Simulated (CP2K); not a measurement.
# GFN2-xTB run of S2O (Disulfur monoxide)

Aim: the energy change on altering one bond length of S2O (Disulfur monoxide) at GFN2-xTB, from 2 runs. 

The calculation is run with CP2K 2026.2.

7 further runs of the same task are left out: 6 that didn't finish, 1 set aside as unsound or not needed.

### Step 1. The molecule

S2O has 3 atoms, charge 0, and is taken as a singlet. As SMILES, `O=S=S`. The shape is that of a PBE0-D4/def2-TZVP optimisation.

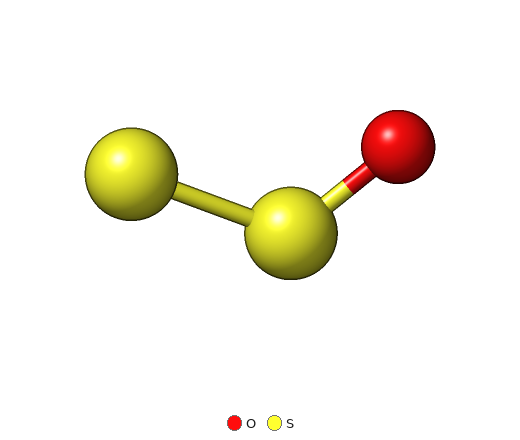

Viewed from a chosen angle; oxygen red, sulfur yellow.

### Step 2. A single-point energy at GFN2-xTB

molecule.xyz

```xyz
3

O      0.451630     1.204020     0.493170
S      0.529120    -0.205510     0.148940
S     -0.980740    -0.998510    -0.642110
```

gas.inp

```
&GLOBAL
    PROJECT_NAME gas
    RUN_TYPE ENERGY
    PRINT_LEVEL MEDIUM
&END

&FORCE_EVAL
    METHOD Quickstep
    &DFT
        &QS
            METHOD XTB
            EPS_DEFAULT 1.0E-10
            &XTB
                GFN_TYPE TBLITE
                &TBLITE
                    METHOD GFN2
                &END
                CHECK_ATOMIC_CHARGES F
            &END
        &END
        &POISSON
            PERIODIC NONE
            POISSON_SOLVER ANALYTIC
        &END
        &SCF
            SCF_GUESS ATOMIC
            EPS_SCF 1.0E-06
            MAX_SCF 150
            ADDED_MOS 2
            &DIAGONALIZATION
                ALGORITHM STANDARD
            &END
            &MIXING
                METHOD DIRECT_P_MIXING
                ALPHA 0.4
            &END
            &SMEAR ON
                METHOD FERMI_DIRAC
                ELECTRONIC_TEMPERATURE [K] 300
            &END
        &END
        &PRINT
            &MOMENTS
                PERIODIC F
                REFERENCE COM
                MAX_MOMENT 1
            &END
            &MO ON
                ENERGIES T
                OCCUPATION_NUMBERS T
                NDIGITS 6
                &EACH
                    QS_SCF 0
                &END
                ADD_LAST NUMERIC
            &END
            &HIRSHFELD OFF
            &END
        &END
    &END
    &SUBSYS
        &CELL
            ABC 17.5 18.2 17.1
            PERIODIC NONE
        &END
        &TOPOLOGY
            COORD_FILE_NAME molecule.xyz
            COORD_FILE_FORMAT XYZ
            &CENTER_COORDINATES
            &END
        &END
    &END
&END
```

Command:

```bash
OMP_NUM_THREADS=1 cp2k.psmp -i gas.inp -o gas.out
```

The program printed:

```text
CP2K| version string:                                       CP2K version 2026.2
[...]
 GLOBAL| Method name                                                        CP2K
[...]
 GLOBAL| Run type                                                         ENERGY
[...]
                             - Atoms:                                          3
[...]
                             - Spherical basis functions:                     22
[...]
 Number of electrons:                                                         18
[...]
  *** SCF run converged in    15 steps ***
[...]
  Fermi energy:                                                -0.38289725976809
[...]
 TB_DIPOLE| Moment [Debye]          1.54585492      -1.98738557       0.06709643
 TB_DIPOLE| Derivative [a.u.]       0.00000000       0.00000000       0.00000000
[...]
 ENERGY| Total FORCE_EVAL ( QS ) energy [hartree]            -10.546806322140915
[...]
```

It took 0.31 s on 1 thread of Arm Neoverse V1, shared host.

### Step 3. The distorted shape

molecule.xyz

```xyz
3

O      0.412887     1.908753     0.665277
S      0.529120    -0.205510     0.148940
S     -0.980740    -0.998510    -0.642110
```

molecule.inp

```
&GLOBAL
  PROJECT molecule
  RUN_TYPE ENERGY
  PRINT_LEVEL MEDIUM
&END

&FORCE_EVAL
  METHOD QUICKSTEP
  &DFT
    &QS
      METHOD XTB
      EPS_DEFAULT 1.0E-10
      &XTB
        GFN_TYPE TBLITE
        &TBLITE
          METHOD GFN2
        &END
        CHECK_ATOMIC_CHARGES F
      &END
    &END
    &POISSON
      PERIODIC NONE
      POISSON_SOLVER ANALYTIC
    &END
    &SCF
      SCF_GUESS ATOMIC
      EPS_SCF 1.0E-06
      MAX_SCF 150
      ADDED_MOS 2
      &DIAGONALIZATION
        ALGORITHM STANDARD
      &END
      &MIXING
        METHOD DIRECT_P_MIXING
        ALPHA 0.4
      &END
      &SMEAR ON
        METHOD FERMI_DIRAC
        ELECTRONIC_TEMPERATURE [K] 300
      &END
    &END
    &PRINT
      &MOMENTS
        PERIODIC F
        REFERENCE COM
        MAX_MOMENT 1
      &END
      &MO ON
        ENERGIES T
        OCCUPATION_NUMBERS T
        NDIGITS 6
        &EACH
          QS_SCF 0
        &END
        ADD_LAST NUMERIC
      &END
      &HIRSHFELD OFF
      &END
    &END
  &END
  &SUBSYS
    &CELL
      ABC 17.5 18.9 17.3
      PERIODIC NONE
    &END
    &TOPOLOGY
      COORD_FILE_NAME molecule.xyz
      COORD_FILE_FORMAT XYZ
      &CENTER_COORDINATES
      &END
    &END
  &END
&END
```

Command:

```bash
OMP_NUM_THREADS=1 cp2k.psmp -i molecule.inp -o molecule.out
```

The program printed:

```text
CP2K| version string:                                       CP2K version 2026.2
[...]
 GLOBAL| Method name                                                        CP2K
[...]
 GLOBAL| Run type                                                         ENERGY
[...]
                             - Atoms:                                          3
[...]
                             - Spherical basis functions:                     22
[...]
 Number of electrons:                                                         18
[...]
  *** SCF run converged in    28 steps ***
[...]
  Fermi energy:                                                -0.41342870011878
[...]
 TB_DIPOLE| Moment [Debye]          0.01517761      -4.79397633      -1.26627927
 TB_DIPOLE| Derivative [a.u.]       0.00000000       0.00000000       0.00000000
[...]
 ENERGY| Total FORCE_EVAL ( QS ) energy [hartree]            -10.398389828269964
[...]
```

Wall time 0.33 s (1 thread of Arm Neoverse V1, shared host).

### Step 4. What came out

At GFN2-xTB:

| quantity | value |
| --- | --- |
| first shape: total energy | -10.54681 Eh |
| first shape: dipole moment (from atomic charges alone) | 2.52 D |
| first shape: HOMO energy | -11.08 eV |
| first shape: LUMO energy | -9.76 eV |
| first shape: HOMO–LUMO gap | 1.32 eV |
| first shape: dispersion energy | -4.84 kJ/mol |
| distorted shape: total energy | -10.39839 Eh |
| distorted shape: dipole moment (from atomic charges alone) | 4.96 D |
| distorted shape: HOMO energy | -11.53 eV |
| distorted shape: LUMO energy | -10.98 eV |
| distorted shape: HOMO–LUMO gap | 0.55 eV |
| distorted shape: dispersion energy | -4.67 kJ/mol |
| energy change with the O1–S2 bond stretched from 1.453 to 2.180 Å | 4.039 eV |

What this shows: With the O1–S2 bond stretched from 1.453 to 2.180 Å the energy rises by 4.04 eV (390 kJ/mol). The first shape isn't relaxed at this level, so the change isn't measured from a minimum. A restricted reference can't describe the breaking bond well at this length. The dipole (first shape) comes from point charges on the atoms alone, without atomic dipoles, so it is partial. The dipole (distorted shape) comes from point charges on the atoms alone, without atomic dipoles, so it is partial.
